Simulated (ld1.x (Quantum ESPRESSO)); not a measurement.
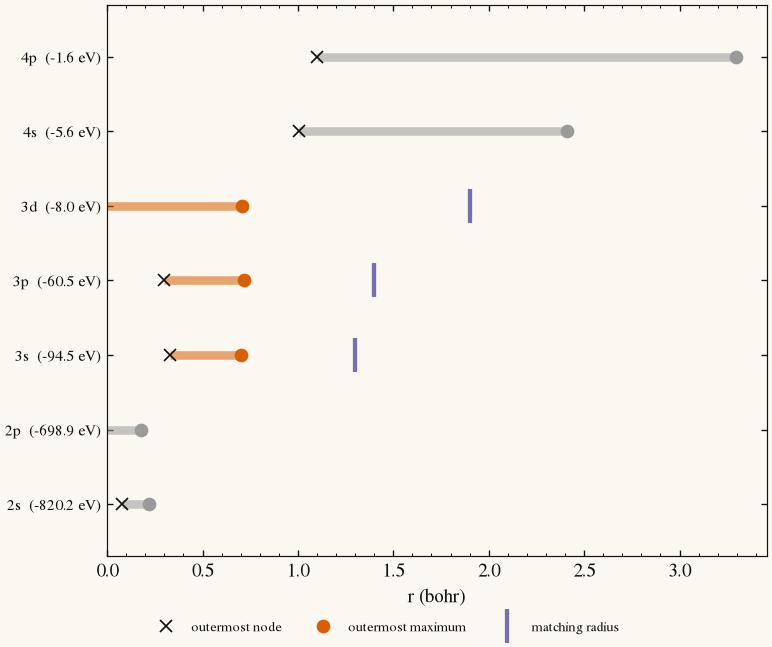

**Figure 1.** Outer shells of the all-electron reference atom: each bar runs from the outermost node (or the nucleus) to the outermost maximum of u(r); the tick is the radius chosen for the pseudo-wave. Shells without a tick have no pseudo-wave of their own. Levels, nodes and maxima are from ld1.x, scalar-relativistic.

- Radii against the shells: 3s: 1.30 bohr, outside the maximum; 3p: 1.40 bohr, outside the maximum; 3d: 1.90 bohr, outside the maximum. In the spherical-Bessel test 3p1/2 stands at −7.708 Ry at the top cutoff of 400 Ry, still falling, against −4.522 Ry all-electron and −4.446 Ry from the radial solver of ld1.x; 3p3/2 stands at −7.708 Ry at the top cutoff of 400 Ry, still falling, against −4.409 Ry all-electron and −4.446 Ry from the radial solver of ld1.x; 3s stands at −5.464 Ry at the top cutoff of 400 Ry, still falling, against −6.943 Ry all-electron (5 more miss too). The test also has an s level at −71.8 Ry, far below the valence levels of the same l, which points to ghost states. No cutoff can be given, and the search for ghost states has no verdict.

# Fe: pseudopotential generation (part 1 of 2)

Iron (Fe, Z = 26), core [Ne], reference valence 3s2 3p6 3d6 4s1.75 4p0.25, valence charge 16. Computed at this level: TM potential, PBE, fully relativistic, made with ld1.x (Quantum ESPRESSO) 7.5.

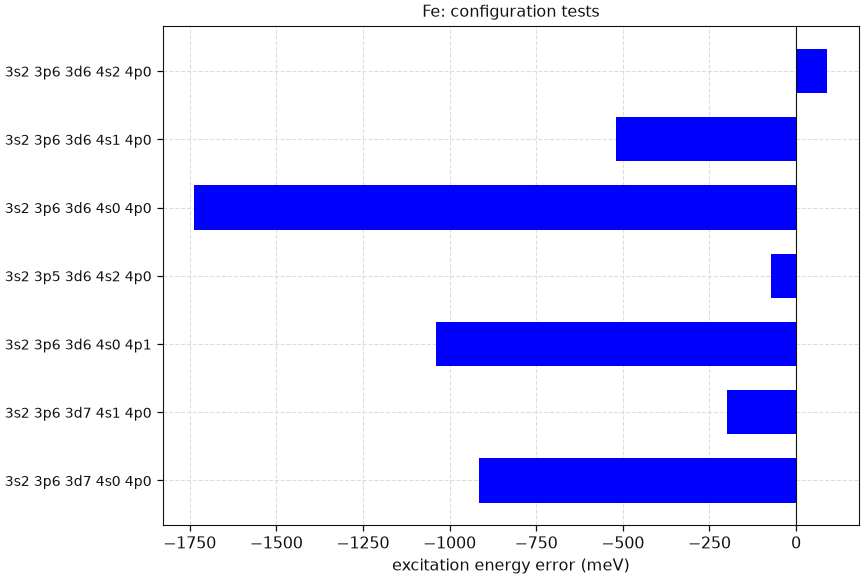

**Figure 2.** Errors, all-electron minus pseudo, of the energies of valence configurations relative to the unpolarised reference 3s2 3p6 3d6 4s1.75 4p0.25.

- Worst configuration: 3s2 3p6 3d6 4s0 4p0 (charge +2): the error is -1736 meV on an all-electron energy of +23.93 eV relative to the reference, or 7.3 %. Note that the pseudo-atom misses its own reference levels by up to 1.03 eV.
- Configurations within 10 meV and within 50 meV: 0 and 0 of 7.

These pictures come from the run below.

**Input**
```
 &input
   title='Fe', zed=26., rel=2, dft='PBE', iswitch=3,
   config='[Ar] 3d6 4s1.75 4p0.25', rel_dist='average',
   nld=5, rlderiv=2.05, eminld=-9.0, emaxld=5.0, deld=0.04
 /
 &inputp
   pseudotype=2, tm=.true., lloc=1,
   nlcc=.true.,
   file_pseudopw='Fe.UPF', file_wfcaegen='ae.wfc', file_wfcncgen='nc.wfc', file_beta='beta', file_chi='chi'
 /
3
3S  1  0   2.00   0.00  1.30  1.30  0.0
3D  3  2   6.00   0.00  1.90  1.90  0.0
3P  2  1   6.00   0.00  1.40  1.40  0.0
 &test
   configts(1)='3s2 3p6 3d6 4s1.75 4p0.25'
 /
```

**Input of the test run**
```
 &input
   title='Fe', zed=26., rel=2, dft='PBE', iswitch=2,
   config='[Ar] 3d6 4s1.75 4p0.25', rel_dist='average'
 /
 &test
   file_pseudo='Fe.UPF', nconf=8,
   configts(1)='3s2 3p6 3d6 4s1.75 4p0.25',
   configts(2)='3s2 3p6 3d6 4s2 4p0',
   configts(3)='3s2 3p6 3d6 4s1 4p0',
   configts(4)='3s2 3p6 3d6 4s0 4p0',
   configts(5)='3s2 3p5 3d6 4s2 4p0',
   configts(6)='3s2 3p6 3d6 4s0 4p1',
   configts(7)='3s2 3p6 3d7 4s1 4p0',
   configts(8)='3s2 3p6 3d7 4s0 4p0'
 /
```

Command:
```bash
ld1.x < Fe.in > Fe.out
```

**Output**
```
     Program LD1 v.7.5
     --------------------------- All-electron run ----------------------------

     Fe
     dirac relativistic calculation

     atomic number is 26.00
     dft =PBE   lsd =0 sic =0 latt =0  beta=0.20 tr2=1.0E-14
     Exchange-correlation= PBE
                           (   1   4   3   4   0   0   0)
     mesh =1191 r(mesh) = 101.18024 a.u. xmin = -7.00 dx = 0.01250
     1 Ry =  13.60569312 eV, c = 137.03599908

     n l j   nl                  e(Ry)          e(Ha)          e(eV)
     Spin orbit split results
     1 0 0.5 1S 1( 2.00)      -514.3347      -257.1673     -6997.8798
     2 0 0.5 2S 1( 2.00)       -60.2640       -30.1320      -819.9341
     2 1 0.5 2P 1( 2.00)       -51.9657       -25.9828      -707.0287
     2 1 1.5 2P 1( 4.00)       -51.0483       -25.5242      -694.5476
     3 0 0.5 3S 1( 2.00)        -6.9429        -3.4714       -94.4625
     3 1 0.5 3P 1( 2.00)        -4.5224        -2.2612       -61.5299
     3 1 1.5 3P 1( 4.00)        -4.4091        -2.2045       -59.9883
     3 2 1.5 3D 1( 2.40)        -0.5917        -0.2958        -8.0499
     3 2 2.5 3D 1( 3.60)        -0.5805        -0.2902        -7.8975
     4 0 0.5 4S 1( 1.75)        -0.4106        -0.2053        -5.5870
     4 1 0.5 4P 1( 0.08)        -0.1164        -0.0582        -1.5835
     4 1 1.5 4P 1( 0.17)        -0.1131        -0.0565        -1.5383
     Averaged results
     1 0     1S 1( 2.00)      -514.3347      -257.1673     -6997.8798
     2 0     2S 1( 2.00)       -60.2640       -30.1320      -819.9341
     2 1     2P 1( 6.00)       -51.3541       -25.6770      -698.7080
     3 0     3S 1( 2.00)        -6.9429        -3.4714       -94.4625
     3 1     3P 1( 6.00)        -4.4468        -2.2234       -60.5022
     3 2     3D 1( 6.00)        -0.5849        -0.2925        -7.9585
     4 0     4S 1( 1.75)        -0.4106        -0.2053        -5.5870
     4 1     4P 1( 0.25)        -0.1142        -0.0571        -1.5534

     final scf error:  7.3E-15 reached in  31 iterations

     Etot =   -2544.880706 Ry,   -1272.440353 Ha,  -34624.865915 eV

     Ekin =    2580.256933 Ry,    1290.128467 Ha,   35106.184015 eV
     Encl =   -6089.798513 Ry,   -3044.899256 Ha,  -82855.929748 eV
     Eh   =    1075.795441 Ry,     537.897721 Ha,   14636.942636 eV
     Exc  =    -111.134567 Ry,     -55.567284 Ha,   -1512.062818 eV

     normalization and overlap integrals

     s(1S/1S) =  1.000000  <r> =   0.0585  <r2> =    0.0046  r(max) =   0.0385
     s(2S/2S) =  1.000000  <r> =   0.2667  <r2> =    0.0841  r(max) =   0.2213
     s(2P/2P) =  1.000000  <r> =   0.2334  <r2> =    0.0671  r(max) =   0.1790
     s(2P/2P) =  1.000000  <r> =   0.2365  <r2> =    0.0687  r(max) =   0.1812
     s(3S/3S) =  1.000000  <r> =   0.8105  <r2> =    0.7588  r(max) =   0.6990
     s(3P/3P) =  1.000000  <r> =   0.8514  <r2> =    0.8558  r(max) =   0.7078
     s(3P/3P) =  1.000000  <r> =   0.8608  <r2> =    0.8748  r(max) =   0.7167
     s(3D/3D) =  1.000000  <r> =   1.1328  <r2> =    1.7340  r(max) =   0.7078
     s(3D/3D) =  1.000000  <r> =   1.1397  <r2> =    1.7571  r(max) =   0.7167
     s(4S/4S) =  1.000000  <r> =   2.9657  <r2> =   10.2488  r(max) =   2.4095
     s(4P/4P) =  1.000000  <r> =   4.3841  <r2> =   23.2504  r(max) =   3.2524
     s(4P/4P) =  1.000000  <r> =   4.4422  <r2> =   23.8704  r(max) =   3.2933

     ------------------------ End of All-electron run ------------------------

     --------------------- Generating NC pseudopotential ---------------------

      Generating local pot.: lloc=1, j= 0.50, matching radius rcloc =   1.4000

      Generating local pot.: lloc=1, j= 1.50, matching radius rcloc =   1.4000

      Computing core charge for nlcc:

       r > 0.39 : true rho core
       r < 0.39 : rho core = a sin(br)/r    a=  46.95  b=   6.69

      Integrated core pseudo-charge :   5.72

     Fully relativistic calculation: |psi|^2

     Wfc 3S LC norm =  0.99965139 SC norm =  0.00034856 missing  0.00000004

     Wfc 3D LC norm =  0.99981082 SC norm =  0.00018916 missing  0.00000002

     Wfc 3D LC norm =  0.99981236 SC norm =  0.00018515 missing  0.00000248

      Wfc   3S  rcut= 1.306  Using Troullier-Martins method

      Wfc   3D  rcut= 1.900  Using Troullier-Martins method

      Wfc   3D  rcut= 1.900  Using Troullier-Martins method

     ------------------- End of pseudopotential generation -------------------

     --------------------------- All-electron run ----------------------------

     Fe
     dirac relativistic calculation

     atomic number is 26.00
     dft =PBE   lsd =0 sic =0 latt =0  beta=0.20 tr2=1.0E-14
     Exchange-correlation= PBE
                           (   1   4   3   4   0   0   0)
     mesh =1191 r(mesh) = 101.18024 a.u. xmin = -7.00 dx = 0.01250
     1 Ry =  13.60569312 eV, c = 137.03599908

     n l j   nl                  e(Ry)          e(Ha)          e(eV)
     Spin orbit split results
     1 0 0.5 1S 1( 2.00)      -514.3347      -257.1673     -6997.8798
     2 0 0.5 2S 1( 2.00)       -60.2640       -30.1320      -819.9341
     2 1 0.5 2P 1( 2.00)       -51.9657       -25.9828      -707.0287
     2 1 1.5 2P 1( 4.00)       -51.0483       -25.5242      -694.5476
     3 0 0.5 3S 1( 2.00)        -6.9429        -3.4714       -94.4625
     3 1 0.5 3P 1( 2.00)        -4.5224        -2.2612       -61.5299
     3 1 1.5 3P 1( 4.00)        -4.4091        -2.2045       -59.9883
     3 2 1.5 3D 1( 2.40)        -0.5917        -0.2958        -8.0499
     3 2 2.5 3D 1( 3.60)        -0.5805        -0.2902        -7.8975
     4 0 0.5 4S 1( 1.75)        -0.4106        -0.2053        -5.5870
     4 1 0.5 4P 1( 0.08)        -0.1164        -0.0582        -1.5835
     4 1 1.5 4P 1( 0.17)        -0.1131        -0.0565        -1.5383
     Averaged results
     1 0     1S 1( 2.00)      -514.3347      -257.1673     -6997.8798
     2 0     2S 1( 2.00)       -60.2640       -30.1320      -819.9341
     2 1     2P 1( 6.00)       -51.3541       -25.6770      -698.7080
     3 0     3S 1( 2.00)        -6.9429        -3.4714       -94.4625
     3 1     3P 1( 6.00)        -4.4468        -2.2234       -60.5022
     3 2     3D 1( 6.00)        -0.5849        -0.2925        -7.9585
     4 0     4S 1( 1.75)        -0.4106        -0.2053        -5.5870
     4 1     4P 1( 0.25)        -0.1142        -0.0571        -1.5534

     final scf error:  7.3E-15 reached in  31 iterations

     Etot =   -2544.880706 Ry,   -1272.440353 Ha,  -34624.865915 eV

     Ekin =    2580.256933 Ry,    1290.128467 Ha,   35106.184015 eV
     Encl =   -6089.798513 Ry,   -3044.899256 Ha,  -82855.929748 eV
     Eh   =    1075.795441 Ry,     537.897721 Ha,   14636.942636 eV
     Exc  =    -111.134567 Ry,     -55.567284 Ha,   -1512.062818 eV

     normalization and overlap integrals

     s(1S/1S) =  1.000000  <r> =   0.0585  <r2> =    0.0046  r(max) =   0.0385
     s(2S/2S) =  1.000000  <r> =   0.2667  <r2> =    0.0841  r(max) =   0.2213
     s(2P/2P) =  1.000000  <r> =   0.2334  <r2> =    0.0671  r(max) =   0.1790
     s(2P/2P) =  1.000000  <r> =   0.2365  <r2> =    0.0687  r(max) =   0.1812
     s(3S/3S) =  1.000000  <r> =   0.8105  <r2> =    0.7588  r(max) =   0.6990
     s(3P/3P) =  1.000000  <r> =   0.8514  <r2> =    0.8558  r(max) =   0.7078
     s(3P/3P) =  1.000000  <r> =   0.8608  <r2> =    0.8748  r(max) =   0.7167
     s(3D/3D) =  1.000000  <r> =   1.1328  <r2> =    1.7340  r(max) =   0.7078
     s(3D/3D) =  1.000000  <r> =   1.1397  <r2> =    1.7571  r(max) =   0.7167
     s(4S/4S) =  1.000000  <r> =   2.9657  <r2> =   10.2488  r(max) =   2.4095
     s(4P/4P) =  1.000000  <r> =   4.3841  <r2> =   23.2504  r(max) =   3.2524
     s(4P/4P) =  1.000000  <r> =   4.4422  <r2> =   23.8704  r(max) =   3.2933

     ------------------------ End of All-electron run ------------------------

     Computing logarithmic derivative in   2.06096
     Computing logarithmic derivative in   2.06096
     Computing the partial wave expansion
     R is outside the sphere for l=    0 j= 0.50
       no projector for channel:   1
       no projector for channel:   1
     R is outside the sphere for l=    2 j= 1.50
     R is outside the sphere for l=    2 j= 2.50

     ---------------------- Testing the pseudopotential ----------------------

     Fe
     dirac relativistic calculation

     atomic number is 26.00   valence charge is 16.00
     dft =PBE   lsd =0 sic =0 latt =0  beta=0.20 tr2=1.0E-14
     mesh =1191 r(mesh) = 101.18024 xmin = -7.00 dx = 0.01250

     n l  j  nl             e AE (Ry)       e PS (Ry)    De AE-PS (Ry)
     1 0 0.5 3S   1( 2.00)       -6.94286       -6.94286       -0.00000
     2 1 0.5 3P   1( 2.00)       -4.52237       -4.44649       -0.07587  !
     2 1 1.5 3P   1( 4.00)       -4.40906       -4.44649        0.03744  !
     3 2 1.5 3D   1( 2.40)       -0.59166       -0.59165       -0.00000
     3 2 2.5 3D   1( 3.60)       -0.58046       -0.58046        0.00000
     2 0 0.5 4S   1( 1.75)       -0.41064       -0.43916        0.02852  !
     3 1 0.5 4P   1( 0.08)       -0.11638       -0.11486       -0.00153
     3 1 1.5 4P   1( 0.17)       -0.11306       -0.11486        0.00179

     eps = 1.7E-15  iter = 18

     Etot =   -2544.880706 Ry,   -1272.440353 Ha,  -34624.865915 eV
     Etotps =  -256.165408 Ry,    -128.082704 Ha,   -3485.307924 eV

     Ekin =     111.744182 Ry,      55.872091 Ha,    1520.357051 eV
     Encl =    -526.351515 Ry,    -263.175757 Ha,   -7161.377185 eV
     Ehrt =     204.511644 Ry,     102.255822 Ha,    2782.522669 eV
     Ecxc =     -41.117274 Ry,     -20.558637 Ha,    -559.429019 eV
     (Ecc =     -13.625658 Ry,      -6.812829 Ha,    -185.386527 eV)
     Epseu=      -4.952444 Ry,      -2.476222 Ha,     -67.381440 eV

     ---------------------- End of pseudopotential test ----------------------
```

**Output of the test run (extracts)**
```
     ---------------------- Testing the pseudopotential ----------------------

     Fe
     dirac relativistic calculation

     atomic number is 26.00   valence charge is 16.00
     dft =PBE   lsd =0 sic =0 latt =0  beta=0.20 tr2=1.0E-14
     mesh =1191 r(mesh) = 101.18024 xmin = -7.00 dx = 0.01250

     n l  j  nl             e AE (Ry)       e PS (Ry)    De AE-PS (Ry)
     1 0 0.5 3S   1( 2.00)       -6.94286       -6.94286       -0.00000
     2 1 0.5 3P   1( 2.00)       -4.52237       -4.44649       -0.07587  !
     2 1 1.5 3P   1( 4.00)       -4.40906       -4.44649        0.03744  !
     3 2 1.5 3D   1( 2.40)       -0.59166       -0.59165       -0.00000
     3 2 2.5 3D   1( 3.60)       -0.58046       -0.58046        0.00000
     2 0 0.5 4S   1( 1.75)       -0.41064       -0.43916        0.02852  !
     3 1 0.5 4P   1( 0.08)       -0.11638       -0.11486       -0.00153
     3 1 1.5 4P   1( 0.17)       -0.11306       -0.11486        0.00179

     eps = 1.7E-15  iter = 18

     Etot =   -2544.880706 Ry,   -1272.440353 Ha,  -34624.865915 eV
     Etotps =  -256.165408 Ry,    -128.082704 Ha,   -3485.307924 eV

     Ekin =     111.744182 Ry,      55.872091 Ha,    1520.357051 eV
     Encl =    -526.351515 Ry,    -263.175757 Ha,   -7161.377185 eV
     Ehrt =     204.511644 Ry,     102.255822 Ha,    2782.522669 eV
     Ecxc =     -41.117274 Ry,     -20.558637 Ha,    -559.429019 eV
     (Ecc =     -13.625658 Ry,      -6.812829 Ha,    -185.386527 eV)
     Epseu=      -4.952444 Ry,      -2.476222 Ha,     -67.381440 eV

     ---------------------- End of pseudopotential test ----------------------

     ---------------------- Testing the pseudopotential ----------------------

     Fe
     dirac relativistic calculation

     atomic number is 26.00   valence charge is 16.00
     dft =PBE   lsd =0 sic =0 latt =0  beta=0.20 tr2=1.0E-14
     mesh =1191 r(mesh) = 101.18024 xmin = -7.00 dx = 0.01250

     n l  j  nl             e AE (Ry)       e PS (Ry)    De AE-PS (Ry)
     1 0 0.5 3S   1( 2.00)       -6.90858       -6.90410       -0.00448
     2 1 0.5 3P   1( 2.00)       -4.48799       -4.40809       -0.07990  !
     2 1 1.5 3P   1( 4.00)       -4.37466       -4.40809        0.03343  !
     3 2 1.5 3D   1( 2.40)       -0.55832       -0.55478       -0.00354
     3 2 2.5 3D   1( 3.60)       -0.54715       -0.54362       -0.00352
     2 0 0.5 4S   1( 2.00)       -0.38890       -0.41471        0.02581  !
     3 1 0.5 4P   1( 0.00)       -0.09956       -0.09859       -0.00096
     3 1 1.5 4P   1( 0.00)       -0.09637       -0.09859        0.00223

     eps = 5.1E-15  iter = 18

     Etot =   -2544.954159 Ry,   -1272.477080 Ha,  -34625.865304 eV
     Etotps =  -256.245468 Ry,    -128.122734 Ha,   -3486.397202 eV
     dEtot_ae =      -0.073454 Ry
     dEtot_ps =      -0.080060 Ry,   Delta E=       0.006607 Ry

     Ekin =     111.612767 Ry,      55.806383 Ha,    1518.569052 eV
     Encl =    -526.953968 Ry,    -263.476984 Ha,   -7169.573975 eV
     Ehrt =     205.094739 Ry,     102.547369 Ha,    2790.456079 eV
     Ecxc =     -41.156151 Ry,     -20.578075 Ha,    -559.957956 eV
     (Ecc =     -13.625658 Ry,      -6.812829 Ha,    -185.386527 eV)
     Epseu=      -4.842855 Ry,      -2.421428 Ha,     -65.890402 eV

     ---------------------- End of pseudopotential test ----------------------

     ---------------------- Testing the pseudopotential ----------------------

     Fe
     dirac relativistic calculation

     atomic number is 26.00   valence charge is 16.00
     dft =PBE   lsd =0 sic =0 latt =0  beta=0.20 tr2=1.0E-14
     mesh =1191 r(mesh) = 101.18024 xmin = -7.00 dx = 0.01250

     n l  j  nl             e AE (Ry)       e PS (Ry)    De AE-PS (Ry)
     1 0 0.5 3S   1( 2.00)       -7.53517       -7.56697        0.03179  !
     2 1 0.5 3P   1( 2.00)       -5.11544       -5.06959       -0.04584  !
     2 1 1.5 3P   1( 4.00)       -5.00231       -5.06959        0.06728  !
     3 2 1.5 3D   1( 2.40)       -1.17952       -1.20802        0.02850  !
     3 2 2.5 3D   1( 3.60)       -1.16818       -1.19664        0.02847  !
     2 0 0.5 4S   1( 1.00)       -0.90604       -0.97186        0.06582  !
     3 1 0.5 4P   1( 0.00)       -0.54335       -0.57098        0.02763  !
     3 1 1.5 4P   1( 0.00)       -0.53740       -0.57098        0.03358  !

     eps = 4.2E-15  iter = 21

     Etot =   -2544.312588 Ry,   -1272.156294 Ha,  -34617.136286 eV
     Etotps =  -255.559028 Ry,    -127.779514 Ha,   -3477.057710 eV
     dEtot_ae =       0.568117 Ry
     dEtot_ps =       0.606380 Ry,   Delta E=      -0.038262 Ry

     Ekin =     111.953400 Ry,      55.976700 Ha,    1523.203607 eV
     Encl =    -516.490819 Ry,    -258.245410 Ha,   -7027.215584 eV
     Ehrt =     194.983838 Ry,      97.491919 Ha,    2652.890266 eV
     Ecxc =     -40.662399 Ry,     -20.331200 Ha,    -553.240124 eV
     (Ecc =     -13.625658 Ry,      -6.812829 Ha,    -185.386527 eV)
     Epseu=      -5.343048 Ry,      -2.671524 Ha,     -72.695875 eV

     ---------------------- End of pseudopotential test ----------------------

     ---------------------- Testing the pseudopotential ----------------------

     Fe
     dirac relativistic calculation

     atomic number is 26.00   valence charge is 16.00
     dft =PBE   lsd =0 sic =0 latt =0  beta=0.20 tr2=1.0E-14
     mesh =1191 r(mesh) = 101.18024 xmin = -7.00 dx = 0.01250

     n l  j  nl             e AE (Ry)       e PS (Ry)    De AE-PS (Ry)
     1 0 0.5 3S   1( 2.00)       -8.26486       -8.34052        0.07566  !
     2 1 0.5 3P   1( 2.00)       -5.84531       -5.83972       -0.00559  !
     2 1 1.5 3P   1( 4.00)       -5.73232       -5.83972        0.10740  !
     3 2 1.5 3D   1( 2.40)       -1.89708       -1.96272        0.06564  !
     3 2 2.5 3D   1( 3.60)       -1.88549       -1.95104        0.06555  !
     2 0 0.5 4S   1( 0.00)       -1.48450       -1.59848        0.11398  !
     3 1 0.5 4P   1( 0.00)       -1.05673       -1.12684        0.07011  !
     3 1 1.5 4P   1( 0.00)       -1.04790       -1.12684        0.07895  !

     eps = 1.3E-15  iter = 16

     Etot =   -2543.121674 Ry,   -1271.560837 Ha,  -34600.933068 eV
     Etotps =  -254.278764 Ry,    -127.139382 Ha,   -3459.638831 eV
     dEtot_ae =       1.759032 Ry
     dEtot_ps =       1.886644 Ry,   Delta E=      -0.127612 Ry

     Ekin =     112.250525 Ry,      56.125263 Ha,    1527.246201 eV
     Encl =    -504.243440 Ry,    -252.121720 Ha,   -6860.581502 eV
     Ehrt =     183.917786 Ry,      91.958893 Ha,    2502.328959 eV
     Ecxc =     -40.106098 Ry,     -20.053049 Ha,    -545.671264 eV
     (Ecc =     -13.625658 Ry,      -6.812829 Ha,    -185.386527 eV)
     Epseu=      -6.097538 Ry,      -3.048769 Ha,     -82.961225 eV
```

(Continued in part 2.) Outcome of the run: generated; 3p1/2 isn't converged at 400 Ry in the Bessel test; no spin-orbit splitting in 3p; the pseudo-atom misses its reference levels by up to 1.03 eV (3p).

Time and hardware: the calculation behind this took 3.1 s on one thread (processor not recorded).
